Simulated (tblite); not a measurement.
# Geometry relaxation, with input and output: C7H15OP

- system: C7H15OP
- method: GFN2-xTB geometry optimisation, gas phase (tblite 0.8.0)

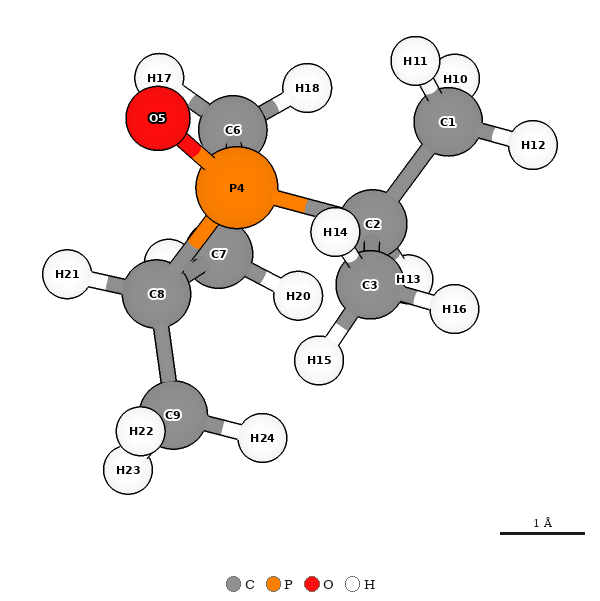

*The structure as given in the input (ball-and-stick view, seen at a tilt; atoms are numbered from 1 in the order of the input).*

Bond lengths as drawn: C–C 1.51 to 1.57 Å, C–H 1.08 to 1.10 Å, C–P 1.76 to 1.78 Å and O–P 1.50 Å.

The input:
```
{"job": {"kind": "relax", "xc": "GFN2-xTB", "basis": "xTB"}, "charge": 0, "multiplicity": 1}
C     -2.267400    -0.931400    -0.755400
C     -1.109800     0.050300    -0.653900
C     -1.621300     1.469900    -0.772400
P     -0.191400    -0.180700     0.835000
O     -0.756800     0.100400     2.200500
C      0.594600    -1.775000     0.944500
C      1.795000    -1.066400     0.232500
C      1.509500     0.356500     0.834200
C      1.937000     1.519400    -0.021400
H     -1.924000    -1.964000    -0.723200
H     -2.974300    -0.801100     0.079900
H     -2.830500    -0.787800    -1.687800
H     -0.446700    -0.141900    -1.485800
H     -2.307400     1.714800     0.044400
H     -0.812300     2.203200    -0.738800
H     -2.168200     1.615500    -1.708100
H      0.840100    -2.112100     1.963200
H      0.169400    -2.617800     0.392700
H      2.775300    -1.472500     0.509400
H      1.726300    -1.112100    -0.852400
H      1.914600     0.464500     1.845800
H      1.530400     2.460100     0.382600
H      3.029400     1.613600    -0.031100
H      1.576700     1.414300    -1.055300
```

The first line tells a small driver script what to run in tblite; the rest is the geometry in Å.

Launch command:
```bash
OMP_NUM_THREADS=1 python <driver script> task.json out
```

The program's output:
```
step      E/eV     max force
  0    -795.61989    6.333
  1    -795.97243    5.895
  2    -796.22491    1.310
  3    -796.32217    0.858
  4    -796.37941    0.684
  5    -796.40508    0.594
  6    -796.42703    0.408
  7    -796.44274    0.335
  8    -796.45727    0.311
  9    -796.46635    0.195
 10    -796.47088    0.134
 11    -796.47319    0.117
 12    -796.47494    0.110
 13    -796.47646    0.081
 14    -796.47781    0.082
 15    -796.47912    0.091
 16    -796.48048    0.109
 17    -796.48191    0.094
 18    -796.48339    0.089
 19    -796.48490    0.078
 20    -796.48632    0.071
 21    -796.48749    0.077
 22    -796.48839    0.056
 23    -796.48921    0.056
 24    -796.49013    0.078
 25    -796.49109    0.086
 26    -796.49189    0.071
 27    -796.49246    0.042
 28    -796.49292    0.042
 29    -796.49341    0.052
 30    -796.49392    0.059
 31    -796.49440    0.054
 32    -796.49484    0.055
 33    -796.49534    0.051
 34    -796.49593    0.056
 35    -796.49659    0.058
 36    -796.49721    0.055
 37    -796.49774    0.049
 38    -796.49822    0.051
 39    -796.49872    0.048
 40    -796.49921    0.048
 41    -796.49963    0.040
 42    -796.49995    0.034
 43    -796.50019    0.036
 44    -796.50041    0.040
 45    -796.50062    0.030
 46    -796.50079    0.025
 47    -796.50091    0.023
 48    -796.50105    0.029
 49    -796.50121    0.032
 50    -796.50137    0.026
 51    -796.50148    0.018
 52    -796.50155    0.019
 53    -796.50163    0.025
 54    -796.50172    0.022
 55    -796.50181    0.019
 56    -796.50186    0.013
 57    -796.50190    0.014
 58    -796.50193    0.013
 59    -796.50196    0.014
 60    -796.50200    0.014
 61    -796.50203    0.015
 62    -796.50208    0.020
 63    -796.50214    0.018
 64    -796.50219    0.016
 65    -796.50224    0.013
 66    -796.50228    0.015
 67    -796.50231    0.016
 68    -796.50235    0.012
 69    -796.50237    0.010
```

Trajectory as extended XYZ (Å, eV, eV/Å), 9 of the 70 frames kept, from step=0 to step=69:
```
24
Properties=species:S:1:pos:R:3:forces:R:3 step=0 energy=-795.61989
C    -2.2674   -0.9314   -0.7554   -0.6270  -0.2590   0.2740
C    -1.1098    0.0503   -0.6539   -1.1500   0.2350  -1.5620
C    -1.6213    1.4699   -0.7724   -0.2500   0.7410   0.1130
P    -0.1914   -0.1807    0.8350   -1.7040   0.5570   6.0740
O    -0.7568    0.1004    2.2005   -0.7810   0.4210  -1.6810
C     0.5946   -1.7750    0.9445    1.0560  -1.3340  -1.5460
C     1.7950   -1.0664    0.2325    1.1690  -0.5080   1.1310
C     1.5095    0.3565    0.8342    1.3380  -0.2500  -1.8460
C     1.9370    1.5194   -0.0214    0.2460   0.6780  -0.2680
H    -1.9240   -1.9640   -0.7232    0.0590  -0.0060  -0.0180
H    -2.9743   -0.8011    0.0799    0.3160   0.0490  -0.2210
H    -2.8305   -0.7878   -1.6878    0.2350   0.0200   0.2290
H    -0.4467   -0.1419   -1.4858    0.3970  -0.0990  -0.3800
H    -2.3074    1.7148    0.0444    0.1360  -0.1620  -0.0140
H    -0.8123    2.2032   -0.7388   -0.0020  -0.1200   0.0060
H    -2.1682    1.6155   -1.7081    0.0990  -0.0870   0.0620
H     0.8401   -2.1121    1.9632   -0.2640   0.4830  -0.3650
H     0.1694   -2.6178    0.3927    0.1990  -0.0510   0.0400
H     2.7753   -1.4725    0.5094   -0.0330   0.0110  -0.0580
H     1.7263   -1.1121   -0.8524   -0.2000   0.2050   0.0400
H     1.9146    0.4645    1.8458   -0.3730  -0.2020  -0.1110
H     1.5304    2.4601    0.3826    0.1260  -0.3040  -0.1100
H     3.0294    1.6136   -0.0311   -0.1870  -0.0220  -0.1010
H     1.5767    1.4143   -1.0553    0.1970   0.0040   0.3140
24
Properties=species:S:1:pos:R:3:forces:R:3 step=9 energy=-796.46635
C    -2.2819   -0.9369   -0.7409   -0.0430  -0.0390   0.0100
C    -1.1365    0.0577   -0.6421   -0.0030  -0.0060  -0.1180
C    -1.6332    1.4879   -0.7627   -0.0210   0.0540   0.0210
P    -0.2618   -0.1717    0.9787    0.0230  -0.0100  -0.0440
O    -1.0077    0.2044    2.1829   -0.1050   0.0190  -0.0430
C     0.6322   -1.7942    0.8949    0.1870  -0.0520  -0.0140
C     1.8416   -1.0892    0.2537   -0.0110   0.0580  -0.0860
C     1.5264    0.3260    0.7790    0.1370  -0.0110  -0.0120
C     1.9571    1.5186   -0.0490    0.0110   0.0470  -0.0140
H    -1.9185   -1.9616   -0.7190    0.0230  -0.0320   0.0560
H    -2.9668   -0.7928    0.0895   -0.0490  -0.0140   0.0830
H    -2.8313   -0.7956   -1.6708   -0.0040   0.0340   0.0010
H    -0.4186   -0.1460   -1.4357    0.1270  -0.0360  -0.0950
H    -2.3068    1.7099    0.0594   -0.0400   0.0380   0.0880
H    -0.8089    2.1948   -0.7337    0.0580   0.0300   0.0540
H    -2.1699    1.6317   -1.6996   -0.0200  -0.0340  -0.0020
H     0.8517   -2.1006    1.9188   -0.0140  -0.0320   0.0040
H     0.2316   -2.6423    0.3494   -0.0550  -0.0250  -0.0340
H     2.8243   -1.4893    0.5176   -0.1530   0.0690   0.0890
H     1.7584   -1.1044   -0.8352    0.0020  -0.0230   0.0450
H     1.9096    0.4247    1.8027   -0.0180   0.0310  -0.0270
H     1.5421    2.4253    0.3833   -0.0310   0.0830   0.0060
H     3.0411    1.6250   -0.0640    0.0210  -0.1000   0.0380
H     1.6141    1.4384   -1.0782   -0.0200  -0.0500  -0.0050
24
Properties=species:S:1:pos:R:3:forces:R:3 step=17 energy=-796.48191
C    -2.2806   -0.9381   -0.7340   -0.0230  -0.0260   0.0000
C    -1.1291    0.0542   -0.6603   -0.0190  -0.0010  -0.0200
C    -1.6288    1.4878   -0.7533   -0.0070   0.0240   0.0010
P    -0.2677   -0.1754    0.9625   -0.0070   0.0160  -0.0100
O    -1.0553    0.2071    2.1377   -0.0100  -0.0140   0.0350
C     0.6370   -1.7958    0.8877    0.0540  -0.0180  -0.0050
C     1.8422   -1.0810    0.2524   -0.0110   0.0240   0.0140
C     1.5200    0.3338    0.7756    0.0460  -0.0220   0.0210
C     1.9586    1.5233   -0.0512   -0.0040  -0.0250  -0.0190
H    -1.9193   -1.9634   -0.6977    0.0250  -0.0300  -0.0210
H    -2.9582   -0.7928    0.1044    0.0130   0.0550   0.0510
H    -2.8407   -0.7982   -1.6568   -0.0150  -0.0210  -0.0180
H    -0.4109   -0.1488   -1.4589   -0.0260   0.0030  -0.0330
H    -2.2973    1.7067    0.0762   -0.0100  -0.0560   0.0540
H    -0.8052    2.1961   -0.7119    0.0450   0.0060  -0.0170
H    -2.1743    1.6368   -1.6837   -0.0010   0.0290  -0.0190
H     0.8590   -2.1166    1.9063   -0.0340   0.0030   0.0200
H     0.2307   -2.6389    0.3364   -0.0140  -0.0040  -0.0390
H     2.8155   -1.4705    0.5542   -0.0480   0.0280  -0.0340
H     1.7710   -1.1103   -0.8367    0.0620   0.0050   0.0700
H     1.9091    0.4355    1.7951   -0.0470   0.0070   0.0360
H     1.5515    2.4413    0.3693    0.0250  -0.0010  -0.0040
H     3.0455    1.5981   -0.0559   -0.0050   0.0050  -0.0120
H     1.6157    1.4288   -1.0783    0.0110   0.0140  -0.0510
24
Properties=species:S:1:pos:R:3:forces:R:3 step=26 energy=-796.49189
C    -2.2849   -0.9406   -0.7276   -0.0140  -0.0230  -0.0080
C    -1.1316    0.0497   -0.6905   -0.0080  -0.0010   0.0160
C    -1.6257    1.4863   -0.7439    0.0030   0.0170  -0.0080
P    -0.2769   -0.1809    0.9372    0.0150   0.0230  -0.0120
O    -1.0826    0.1867    2.1056    0.0130  -0.0010  -0.0010
C     0.6363   -1.7950    0.8769    0.0290  -0.0050  -0.0320
C     1.8522   -1.0699    0.2730    0.0050   0.0010   0.0210
C     1.5092    0.3457    0.7792    0.0320  -0.0280   0.0000
C     1.9668    1.5192   -0.0627   -0.0050  -0.0250   0.0060
H    -1.9193   -1.9643   -0.6852    0.0020  -0.0360   0.0090
H    -2.9304   -0.7712    0.1324   -0.0230  -0.0150  -0.0020
H    -2.8709   -0.8235   -1.6370   -0.0270   0.0290  -0.0110
H    -0.4301   -0.1497   -1.5047   -0.0130   0.0000   0.0140
H    -2.2762    1.6712    0.1090   -0.0030   0.0220  -0.0030
H    -0.7931    2.1841   -0.6955    0.0210   0.0250   0.0130
H    -2.1825    1.6744   -1.6602   -0.0290  -0.0130  -0.0070
H     0.8271   -2.1307    1.8980   -0.0100   0.0210  -0.0300
H     0.2382   -2.6261    0.3013    0.0160  -0.0230  -0.0220
H     2.8207   -1.4511    0.5963   -0.0200   0.0130   0.0050
H     1.8149   -1.0979   -0.8179    0.0160  -0.0130   0.0680
H     1.8671    0.4617    1.8097   -0.0050   0.0180  -0.0220
H     1.5761    2.4493    0.3462    0.0290   0.0050  -0.0130
H     3.0553    1.5723   -0.0685   -0.0120   0.0140   0.0170
H     1.6286    1.4202   -1.0922   -0.0120  -0.0050   0.0030
24
Properties=species:S:1:pos:R:3:forces:R:3 step=34 energy=-796.49593
C    -2.2981   -0.9442   -0.7250   -0.0080   0.0110  -0.0030
C    -1.1456    0.0498   -0.6981    0.0130  -0.0040   0.0260
C    -1.6298    1.4912   -0.7402   -0.0090  -0.0090  -0.0020
P    -0.2772   -0.1843    0.9195    0.0230   0.0250   0.0220
O    -1.0772    0.1769    2.0936   -0.0040  -0.0160   0.0100
C     0.6382   -1.7977    0.8588    0.0550   0.0080   0.0030
C     1.8686   -1.0672    0.2931    0.0010   0.0070  -0.0040
C     1.5094    0.3508    0.7829    0.0310  -0.0330  -0.0180
C     1.9744    1.5144   -0.0700   -0.0100  -0.0150   0.0260
H    -1.9305   -1.9686   -0.6852   -0.0010   0.0110  -0.0160
H    -2.9378   -0.7803    0.1405   -0.0070   0.0080   0.0110
H    -2.8950   -0.8234   -1.6270   -0.0100   0.0070  -0.0190
H    -0.4477   -0.1519   -1.5148   -0.0280   0.0100  -0.0110
H    -2.2698    1.6787    0.1201   -0.0100   0.0020   0.0020
H    -0.7900    2.1822   -0.6917   -0.0070  -0.0030  -0.0210
H    -2.1966    1.6873   -1.6487   -0.0060   0.0020  -0.0120
H     0.7996   -2.1300    1.8852    0.0060  -0.0340  -0.0100
H     0.2665   -2.6305    0.2663   -0.0030   0.0200   0.0200
H     2.8309   -1.4461    0.6388   -0.0460   0.0230   0.0120
H     1.8555   -1.0985   -0.7977    0.0380   0.0030   0.0390
H     1.8498    0.4867    1.8176   -0.0100  -0.0130  -0.0470
H     1.5961    2.4522    0.3318   -0.0170   0.0100  -0.0130
H     3.0634    1.5639   -0.0732   -0.0170  -0.0240  -0.0160
H     1.6310    1.4084   -1.0978    0.0240   0.0050   0.0220
24
Properties=species:S:1:pos:R:3:forces:R:3 step=43 energy=-796.50019
C    -2.3215   -0.9396   -0.7220    0.0030   0.0150   0.0020
C    -1.1668    0.0521   -0.7003    0.0330  -0.0050   0.0130
C    -1.6427    1.4964   -0.7369   -0.0060  -0.0120   0.0010
P    -0.2753   -0.1911    0.9071    0.0180   0.0030   0.0230
O    -1.0695    0.1540    2.0904    0.0010  -0.0080  -0.0120
C     0.6518   -1.7997    0.8445    0.0130  -0.0140  -0.0090
C     1.8961   -1.0626    0.3208   -0.0030  -0.0040  -0.0010
C     1.5099    0.3561    0.7820    0.0120  -0.0150   0.0050
C     1.9829    1.5086   -0.0800   -0.0080  -0.0160   0.0080
H    -1.9504   -1.9634   -0.6989   -0.0170   0.0080  -0.0060
H    -2.9528   -0.7860    0.1514    0.0010   0.0090   0.0110
H    -2.9266   -0.8082   -1.6174   -0.0070   0.0010  -0.0060
H    -0.4863   -0.1478   -1.5313    0.0280  -0.0040   0.0020
H    -2.2700    1.6925    0.1308   -0.0010   0.0000   0.0090
H    -0.7956    2.1797   -0.7052   -0.0190   0.0040  -0.0080
H    -2.2205    1.6936   -1.6384   -0.0050   0.0000  -0.0070
H     0.7878   -2.1590    1.8654    0.0010   0.0050  -0.0020
H     0.2944   -2.6203    0.2281   -0.0140  -0.0020  -0.0170
H     2.8421   -1.4291    0.7190   -0.0150   0.0140  -0.0050
H     1.9400   -1.1037   -0.7679    0.0020  -0.0150   0.0130
H     1.8353    0.5063    1.8182   -0.0170   0.0230  -0.0030
H     1.6108    2.4545    0.3095    0.0070  -0.0040  -0.0100
H     3.0724    1.5416   -0.0825   -0.0130   0.0200  -0.0040
H     1.6426    1.3948   -1.1075    0.0060   0.0000   0.0030
24
Properties=species:S:1:pos:R:3:forces:R:3 step=52 energy=-796.50155
C    -2.3267   -0.9322   -0.7209    0.0050   0.0060  -0.0010
C    -1.1655    0.0523   -0.6994    0.0160  -0.0010   0.0050
C    -1.6471    1.4951   -0.7366    0.0000  -0.0040  -0.0030
P    -0.2728   -0.1962    0.9059    0.0100   0.0030   0.0160
O    -1.0666    0.1408    2.0917    0.0020   0.0010  -0.0070
C     0.6562   -1.8037    0.8376    0.0010  -0.0030   0.0000
C     1.9063   -1.0634    0.3321   -0.0030   0.0030   0.0030
C     1.5107    0.3570    0.7823    0.0020   0.0010   0.0040
C     1.9837    1.5057   -0.0850   -0.0090  -0.0050  -0.0060
H    -1.9679   -1.9603   -0.7066    0.0030   0.0060   0.0050
H    -2.9503   -0.7755    0.1578    0.0000  -0.0030  -0.0010
H    -2.9367   -0.7914   -1.6118   -0.0040   0.0090   0.0000
H    -0.4811   -0.1481   -1.5274   -0.0010  -0.0030  -0.0110
H    -2.2694    1.6895    0.1353    0.0050   0.0010   0.0000
H    -0.8068    2.1867   -0.7160    0.0010  -0.0080   0.0020
H    -2.2333    1.6847   -1.6345   -0.0080  -0.0020  -0.0020
H     0.7841   -2.1750    1.8550   -0.0110   0.0000   0.0020
H     0.2982   -2.6149    0.2086    0.0100   0.0020  -0.0080
H     2.8468   -1.4229    0.7485   -0.0110  -0.0030   0.0000
H     1.9703   -1.1130   -0.7551   -0.0010   0.0130   0.0070
H     1.8264    0.5224    1.8190    0.0100  -0.0130   0.0020
H     1.6097    2.4533    0.2982   -0.0040  -0.0050  -0.0100
H     3.0731    1.5435   -0.0872   -0.0110   0.0020   0.0090
H     1.6468    1.3855   -1.1124   -0.0050   0.0020  -0.0090
24
Properties=species:S:1:pos:R:3:forces:R:3 step=60 energy=-796.50200
C    -2.3268   -0.9281   -0.7194    0.0040   0.0000  -0.0030
C    -1.1622    0.0523   -0.6997    0.0000   0.0030   0.0060
C    -1.6470    1.4937   -0.7368    0.0030   0.0020  -0.0020
P    -0.2713   -0.1975    0.9062    0.0050   0.0050   0.0040
O    -1.0655    0.1377    2.0921   -0.0040  -0.0010  -0.0040
C     0.6564   -1.8052    0.8344    0.0090  -0.0020  -0.0030
C     1.9094   -1.0633    0.3384    0.0020   0.0050  -0.0020
C     1.5111    0.3573    0.7851    0.0070   0.0030   0.0020
C     1.9800    1.5034   -0.0879   -0.0010   0.0030  -0.0030
H    -1.9722   -1.9575   -0.7086    0.0000   0.0000   0.0010
H    -2.9474   -0.7708    0.1615    0.0050  -0.0040  -0.0040
H    -2.9386   -0.7803   -1.6081   -0.0040  -0.0060   0.0010
H    -0.4795   -0.1495   -1.5292   -0.0080   0.0020   0.0040
H    -2.2655    1.6871    0.1383    0.0080   0.0040  -0.0020
H    -0.8089    2.1877   -0.7213    0.0030   0.0000  -0.0020
H    -2.2394    1.6790   -1.6317    0.0000   0.0060   0.0010
H     0.7765   -2.1825    1.8506    0.0000  -0.0040  -0.0030
H     0.3048   -2.6121    0.1964   -0.0080  -0.0020   0.0010
H     2.8465   -1.4235    0.7616   -0.0060   0.0010  -0.0040
H     1.9807   -1.1101   -0.7483    0.0030  -0.0040   0.0050
H     1.8298    0.5254    1.8204   -0.0030   0.0020   0.0030
H     1.6022    2.4520    0.2882   -0.0090  -0.0020   0.0040
H     3.0690    1.5457   -0.0872    0.0010   0.0030   0.0020
H     1.6461    1.3786   -1.1159   -0.0050  -0.0130  -0.0020
24
Properties=species:S:1:pos:R:3:forces:R:3 step=69 energy=-796.50237
C    -2.3254   -0.9257   -0.7177    0.0000  -0.0010   0.0000
C    -1.1603    0.0544   -0.6993   -0.0030   0.0010   0.0030
C    -1.6435    1.4964   -0.7372    0.0020   0.0000   0.0000
P    -0.2698   -0.1977    0.9072    0.0010  -0.0030  -0.0020
O    -1.0670    0.1351    2.0918    0.0020  -0.0020   0.0000
C     0.6565   -1.8061    0.8305    0.0050  -0.0080  -0.0010
C     1.9129   -1.0635    0.3437    0.0000  -0.0010   0.0000
C     1.5133    0.3567    0.7902   -0.0010  -0.0010  -0.0030
C     1.9735    1.5002   -0.0902   -0.0030   0.0040   0.0000
H    -1.9712   -1.9553   -0.7108    0.0030   0.0000   0.0010
H    -2.9430   -0.7715    0.1658    0.0030   0.0010   0.0000
H    -2.9409   -0.7761   -1.6035    0.0000  -0.0020   0.0010
H    -0.4797   -0.1491   -1.5301   -0.0020   0.0030   0.0070
H    -2.2546    1.6937    0.1421    0.0050   0.0020  -0.0020
H    -0.8044    2.1894   -0.7310    0.0020   0.0000  -0.0020
H    -2.2428    1.6801   -1.6280    0.0020   0.0020   0.0030
H     0.7723   -2.1931    1.8434    0.0000   0.0040   0.0040
H     0.3044   -2.6072    0.1857   -0.0030  -0.0050  -0.0060
H     2.8472   -1.4254    0.7715   -0.0040   0.0010   0.0020
H     1.9919   -1.1085   -0.7427   -0.0020  -0.0030   0.0070
H     1.8325    0.5301    1.8245   -0.0040  -0.0030  -0.0050
H     1.5824    2.4466    0.2777   -0.0060   0.0070  -0.0040
H     3.0618    1.5568   -0.0878   -0.0020  -0.0030   0.0020
H     1.6419    1.3594   -1.1170    0.0040   0.0070  -0.0030
```

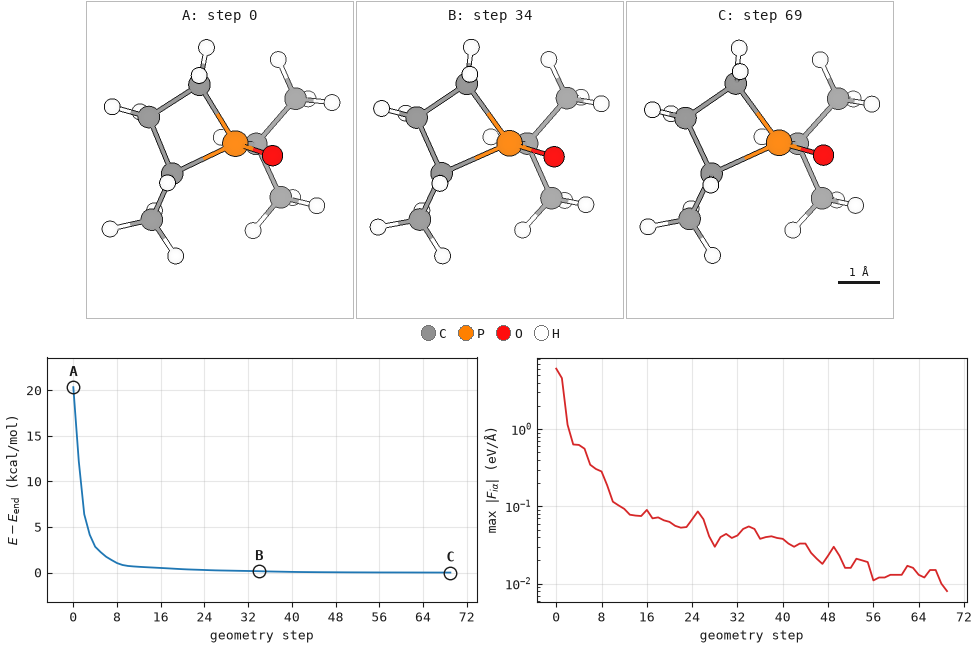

*Frames of the relaxation (ball-and-stick view, seen at a tilt) above the curves, on which the letters mark them (steps are counted from 0).*

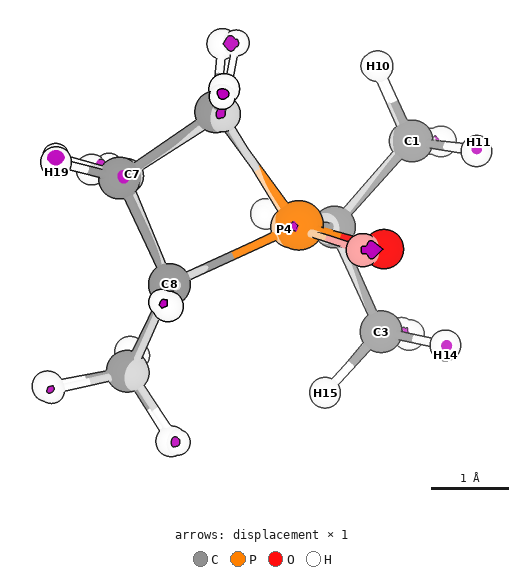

*Start (faint) and end (solid) with the displacements as pink arrows, at true length (ball-and-stick view, seen at a tilt). The two geometries are laid on each other by the best rigid fit.*

The atom that moves furthest after the best rigid fit is O5 (0.33 Å). Largest moves by element: O 0.33 Å, H 0.29 Å, C 0.16 Å, P 0.11 Å. Among the contacts that change: C2–P4 1.765 → 1.854 Å, P4–C8 1.784 → 1.871 Å, P4–C6 1.781 → 1.858 Å, P4–O5 1.504 → 1.466 Å. Among the angles that change: O5–P4–C6 106.1° → 120.1°, O5–P4–C8 107.6° → 120.1°, C2–P4–O5 123.1° → 114.1°. After 69 geometry steps the energy has fallen by 20.4 kcal/mol. Largest force component: 6.1 eV/Å at the start, 0.008 eV/Å at the end. (Atoms are counted from 1 in the order of the input.)

Summary:

```json
{"quantity": "outcome", "value": "converged"}
{"quantity": "total energy", "value": "−796.5024 eV"}
{"quantity": "hardware", "value": "1 CPU thread, shared host"}
{"quantity": "peak memory", "value": "0.18 GiB"}
```
